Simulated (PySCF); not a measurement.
Excited-state calculation of CH₃B

The run: excited-state calculation of CH₃B, SMILES B=C. Method and program: TDDFT wB97X-D/aug-cc-pVTZ, vertical, gas phase, core orbitals frozen in the response (PySCF 2.14.0).

The geometry comes from this level: PBE0-D3(BJ)/def2-TZVP.

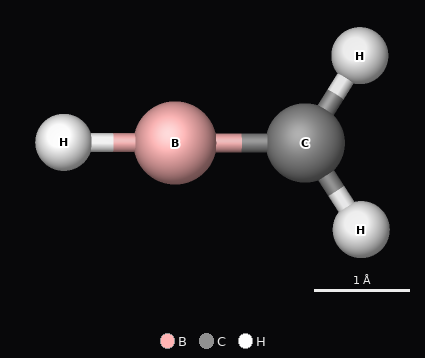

Fig. 1: The structure as given in the input (ball-and-stick view, seen on its broad side).

Input file:
```
{"job": {"kind": "uv", "xc": "wB97X-D", "basis": "aug-cc-pVTZ", "ip": true, "dynamic": false}, "charge": 0, "multiplicity": 1}
B      0.774287     0.038020    -0.301044
C     -0.507471    -0.040941     0.188250
H      1.870897     0.111072    -0.717218
H     -1.073578    -0.967452     0.210525
H     -1.030999     0.825638     0.581814
```

The first line tells a small driver script what to run in PySCF; the rest is the geometry in Å.

Hardware: 1 CPU thread, shared host.

Launch command:
```bash
OMP_NUM_THREADS=1 python <driver script> task.json out
```

What the program printed:
```
coarse grid: 4032 points
cycle   1  E = -64.6402759175  dE =  5.723e-02  |g| = 3.850e-01  |ddm| = 4.660e+00
cycle   2  E = -64.6477308395  dE = -7.455e-03  |g| = 3.772e-01  |ddm| = 1.301e+00
cycle   3  E = -64.6846298426  dE = -3.690e-02  |g| = 2.353e-02  |ddm| = 6.186e-01
cycle   4  E = -64.6849552241  dE = -3.254e-04  |g| = 1.153e-02  |ddm| = 8.591e-02
cycle   5  E = -64.6850166658  dE = -6.144e-05  |g| = 2.665e-03  |ddm| = 3.173e-02
cycle   6  E = -64.6850232400  dE = -6.574e-06  |g| = 7.832e-04  |ddm| = 1.327e-02
final grid: 38536 points
cycle   7  E = -64.6830307648  dE = -8.863e-05  |g| = 2.859e-03  |ddm| = 2.616e-01
cycle   8  E = -64.6830327016  dE = -1.937e-06  |g| = 1.267e-03  |ddm| = 2.199e-02
cycle   9  E = -64.6830331128  dE = -4.112e-07  |g| = 6.493e-04  |ddm| = 4.009e-03
cycle  10  E = -64.6830332345  dE = -1.217e-07  |g| = 1.288e-04  |ddm| = 1.650e-03
cycle  11  E = -64.6830332468  dE = -1.232e-08  |g| = 6.204e-05  |ddm| = 4.375e-04
cycle  12  E = -64.6830332495  dE = -2.768e-09  |g| = 1.050e-05  |ddm| = 2.328e-04
cycle  13  E = -64.6830332497  dE = -1.961e-10  |g| = 4.052e-06  |ddm| = 5.767e-05
```

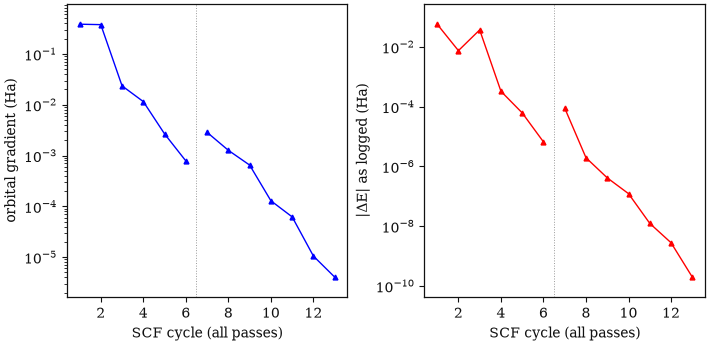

Fig. 2: Convergence of the self-consistent field: orbital gradient and size of the energy change against the SCF cycle. The dotted line marks the change from a coarse to the final integration grid. The first 6 cycles use a coarse grid, the final grid takes over at cycle 7, and the field converges after 13 cycles in all.

```
converged SCF energy = -64.6830332497

Static polarisability (au): isotropic 31.244, principal 24.958 29.054 39.720

Singlet excitations
state   eV       nm        f      main configurations
  1   3.2820    377.8   0.00000   H->L 0.91
  2   5.9286    209.1   0.10607   H->L+1 0.64, H->L+2 0.16, H->L+6 0.09
  3   6.5508    189.3   0.20301   H->L+4 0.55, H->L+7 0.37
  4   6.6235    187.2   0.00000   H->L+3 0.81, H->L+11 0.13
  5   6.7185    184.5   0.00015   H->L+2 0.68, H->L+1 0.15, H->L+6 0.10
  6   7.0583    175.7   0.04032   H->L+7 0.53, H->L+4 0.37
  7   7.4154    167.2   0.04011   H->L+6 0.49, H->L+8 0.18, H->L+1 0.15
  8   7.7067    160.9   0.00001   H->L+5 0.93
  9   7.9122    156.7   0.06823   H->L+8 0.51, H->L+6 0.23
 10   7.9167    156.6   0.00064   H-1->L 0.90

Triplet excitations (Tamm-Dancoff, eV): 2.9688 4.3959 5.8012 6.5379
Vertical ionisation energy (delta-SCF) = 9.2603 eV
```

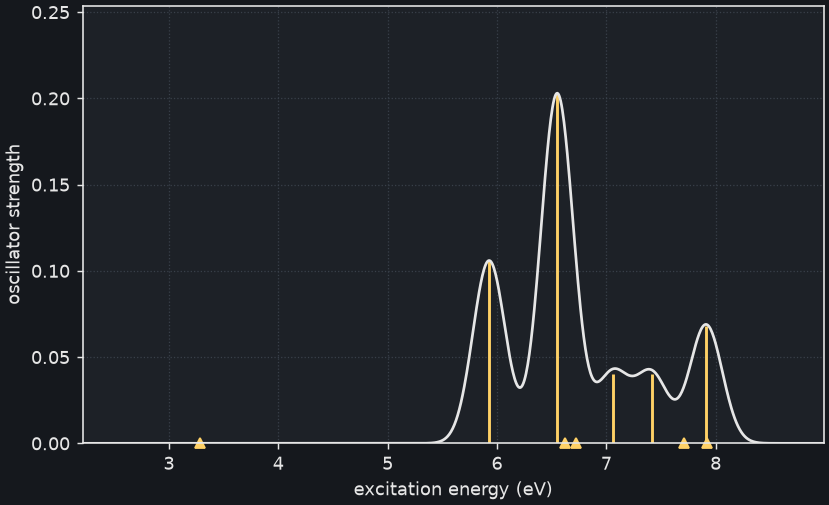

Fig. 3: Computed excitations as sticks (degenerate states added up, dark ones marked on the axis), with a Gaussian envelope of 0.35 eV full width at half maximum, scaled to the tallest. Of the 10 states the lowest lies at 3.28 eV (f = 0.000); the strongest line is at 6.55 eV, or 189 nm (f = 0.203).

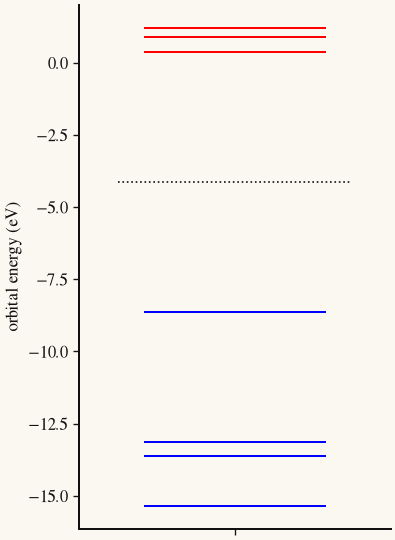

Fig. 4: Orbital energies near the frontier; the dotted line parts filled from empty levels, and levels within 0.02 eV of each other stand side by side. Highest filled −8.62 eV, lowest empty 0.36 eV, 8.98 eV apart.

Key numbers:

| quantity | value |
| --- | --- |
| outcome | converged |
| total energy | −64.683033 hartree |
| HOMO | −8.62 eV |
| LUMO | 0.36 eV |
| dipole moment | 0.64 D |
| mean polarisability | 31.24 a.u. |
| vertical ionisation energy | 9.26 eV |
| lowest singlet excitation | 3.28 eV |
| wall time | 7.4 s |
| peak memory | 0.5 GiB |

Hardware: one thread of Arm Neoverse V1. The machine was shared with other jobs.
